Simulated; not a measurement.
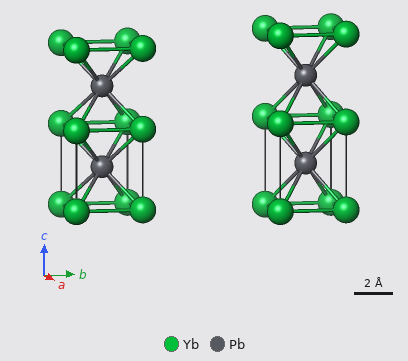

Two geometries of a crystal of YbPb (built on the CuAu type), drawn at one scale. One is the start of a relaxation, the other its converged end. The picture is a ball-and-stick view of the cell of the calculation, repeated 1 × 1 × 2 with one cell outlined, seen slightly off an axis.

Level of theory: DFT PBEsol, scalar-relativistic, plane waves, PAW. Settings: plane-wave cutoff 420 eV; k-point mesh 10 × 10 × 8; occupations gaussian; smearing width 0.05 eV; no spin polarisation; cell and atoms relaxed; force threshold 0.01 eV/Å; at most 60 steps.

Q: Which one is relaxed?

A: The left one is the relaxed one. The atoms keep their places relative to the cell (all moves are under 0.005 Å). Cell: a = b 3.557 → 3.586 Å (+0.8 %), c 4.663 → 4.283 Å (−8.1 %). Volume −6.7 %. Among the contacts that change: Pb–Yb 3.430 → 3.319 Å, Yb–Yb 3.557 → 3.586 Å, Pb–Pb 3.557 → 3.586 Å. The space group stays P4/mmm (No. 123). After 4 accepted moves (6 points after the start) the energy has fallen by 26.1 meV per atom. All forces vanish by symmetry, so only the cell relaxes. Pressure: −2.79 GPa at the start and −0.01 GPa at the end. The line search rejected the trial step at point 4 of the run. At 1 point the geometry stayed and the basis and grid were re-selected for the new cell (energy shift of 0.3 meV per atom at most each time). The run took 25 s on 4 threads of Intel(R) Xeon(R) Platinum 8259CL CPU @ 2.50GHz (Skylake/Cascade Lake), with other jobs on the host, peak memory 0.55 GiB.

Limits of the set-up: 4f states are treated without a Hubbard U.
